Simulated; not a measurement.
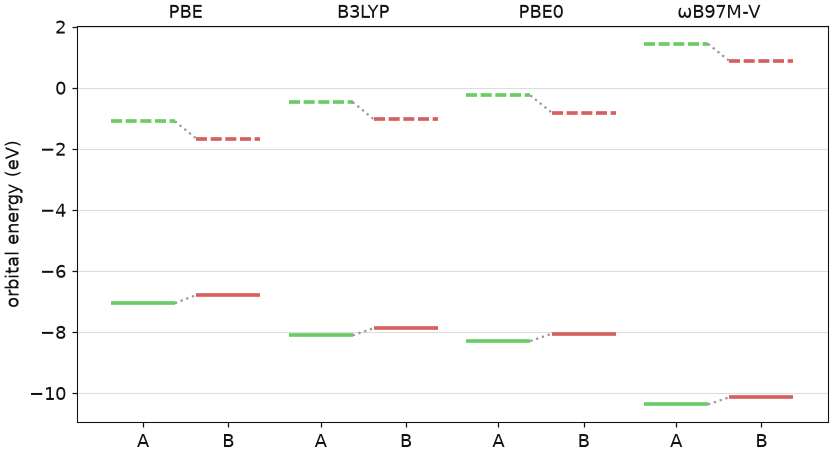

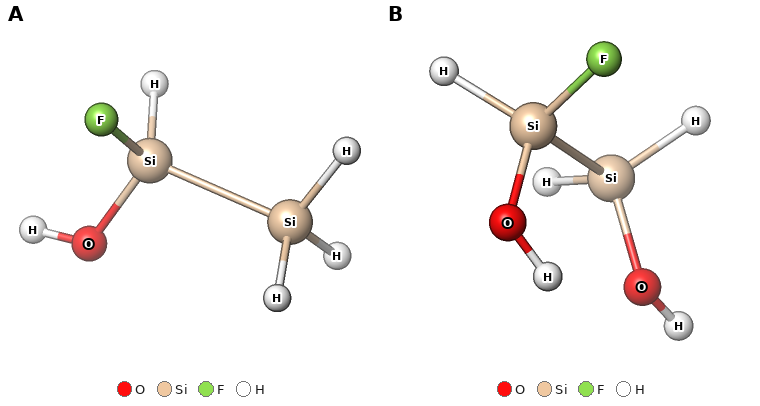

One change: A, Si₂H₅OF (SMILES O[Si@@H](F)[SiH3]), becomes B, Si₂H₅O₂F (SMILES O[SiH2][Si@@H](O)F). H on Si is replaced by OH. HOMO (solid) and LUMO (dashed) computed in def2-TZVPP at PBE0-D4/def2-TZVP geometries, both minima by their frequencies, gas phase. Empty levels above zero depend strongly on the basis.

### What does the change do to HOMO and LUMO?

PBE: the HOMO rises by 0.27 eV, the LUMO falls by 0.57 eV, and the separation goes from 5.96 to 5.12 eV. B3LYP: the HOMO rises by 0.24 eV, the LUMO falls by 0.57 eV, and the separation goes from 7.64 to 6.83 eV. PBE0: the HOMO rises by 0.24 eV, the LUMO falls by 0.56 eV, and the separation goes from 8.05 to 7.24 eV. ωB97M-V: the HOMO rises by 0.23 eV, the LUMO falls by 0.56 eV, and the separation goes from 11.81 to 11.01 eV.

### Do the functionals agree on the effect?

They agree on the direction for both levels; the HOMO shift lies between 0.23 and 0.27 eV and the LUMO shift between −0.57 and −0.56 eV, while the separations themselves differ by up to 5.9 eV between functionals.

Known limits of this run: one conformer of each flexible molecule.
